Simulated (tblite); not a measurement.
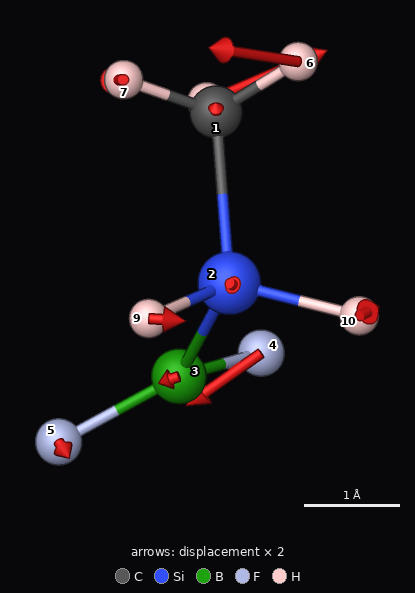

This is a relaxation of CH₅BF₂Si. The starting structure is drawn; red arrows show the displacements, magnified 2 times. The two geometries are superimposed by the best rigid fit.

A ball-and-stick model, seen from a free direction.

Method: tblite 0.8.0, GFN2-xTB geometry optimisation, gas phase. 

What happened in the run?

Answer. After 69 geometry steps the energy has fallen by 20.8 kcal/mol. The atom that moves furthest after the best rigid fit is an H atom (0.74 Å). By element the largest moves are H 0.74 Å, F 0.49 Å, B 0.12 Å, Si 0.10 Å, C 0.07 Å. Some distances before and after: B–F 1.453 → 1.322 Å, C–Si 1.848 → 1.906 Å, C–H 1.119 → 1.087 Å, H–Si 1.444 → 1.472 Å. Among the angles between lasting bonds that change: F–B–F 123.6° → 111.5°, Si–B–F 113.7° → 123.9°, H–C–H 114.7° → 107.6°. Among other motions, groups turn about C–Si by about 40°. The run took 0.43 s on 1 thread of Arm Neoverse N1, with other jobs on the host.
